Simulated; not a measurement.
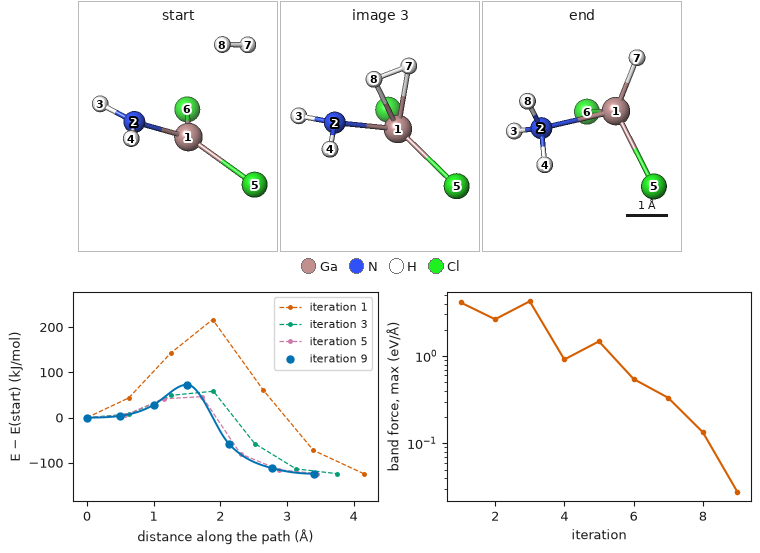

A search for the minimum-energy path of GaNH4Cl2, made up at the start of GaNH$_{2}$Cl$_{2}$ and H₂ by the nudged elastic band. Images are numbered from 0 (start) to 6 (end). The plot follows the band through its iterations. The picture is a ball-and-stick view, seen at a tilt.

Theory: RKS PBE0-D4/def2-SVP. Settings: 5 movable images; climbing image; force threshold 0.03 eV/Å; iteration limit 60; starting path through a guess of the saddle point.

Q: How did the profile develop, and is the result final?

A: The result is final at these settings. The band converged in 9 iterations. The largest component of the band force went from 4.1 to 0.028 eV/Å. The climbing image converged on the top of the path. Its vibrational analysis gives one imaginary mode (1205i cm⁻¹), as a transition state must have. The first iteration put the highest image at 216.9 kJ/mol. The energy climbs by 73.0 kJ/mol to image 3 and then falls by 196.8 kJ/mol, so the end point sits at −123.8 kJ/mol.

Limits of the set-up: the start holds two separate molecules, 2.7 Å apart at their closest, whose relative position is a soft coordinate.

Cost: 2.3 min on 2 threads of Arm Neoverse V1 (shared host), peak memory 0.25 GiB.
